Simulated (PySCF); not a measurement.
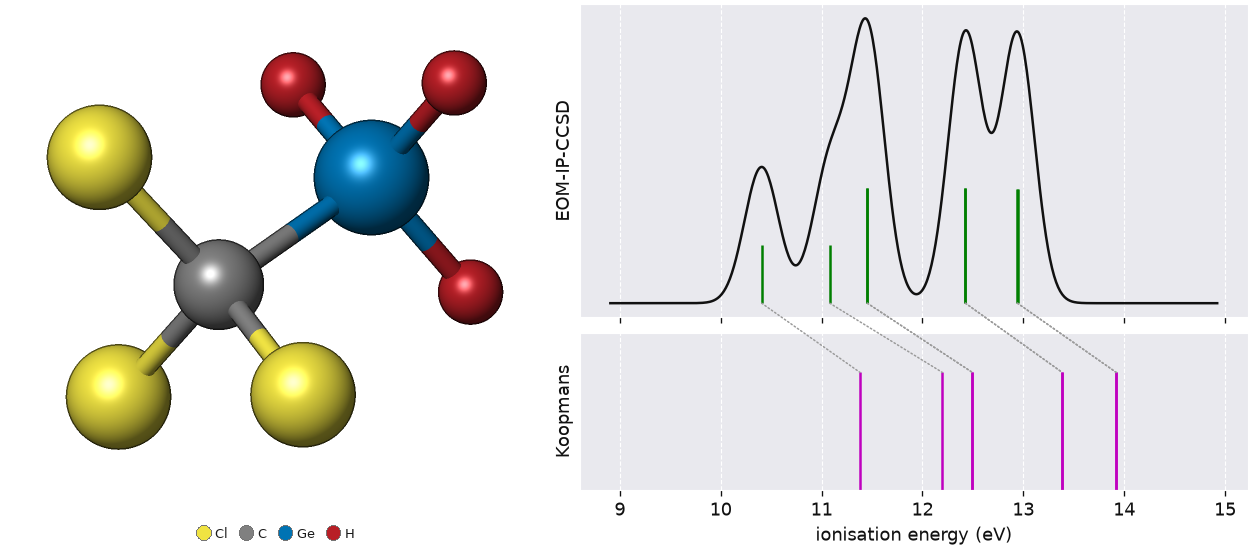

Valence photoelectron lines of CH₃Cl₃Ge, SMILES Cl[C](Cl)(Cl)[GeH3], singlet: vertical EOM-IP-CCSD/aug-cc-pVDZ (frozen core, PySCF, at a PBE0-D3(BJ)/def2-SVP geometry (no frequency check); 8 lines, one for each of the 8 highest orbitals, so a line of a deeper orbital can be missing among them) above, Hartree-Fock orbital energies with the sign turned below, non-relativistic; dotted lines join each line to its leading orbital. Stick heights are one-hole weights (summed over degenerate lines), not cross-sections; Gaussian width 0.40 eV.

Q: What is the first vertical ionisation energy, and how far is Koopmans' value off?

A: 10.41 eV from the HOMO; Koopmans gives 11.38 eV, 0.98 eV too high.

Q: Do correlation and relaxation change the order of the lines?

A: Not among these holes, which come in the order of the orbitals, HOMO, HOMO−1, HOMO−2, HOMO−3, HOMO−4, HOMO−5, HOMO−6, HOMO−7.

Caveats: small basis, so the lines can lie some tenths of an eV too low.

Timing: the PySCF run behind this (8 atoms in its input) took 3.6 min (wall time) on one thread of AMD EPYC 9R14, with a peak memory of 2.9 GiB. The host was shared, so the time is rough.
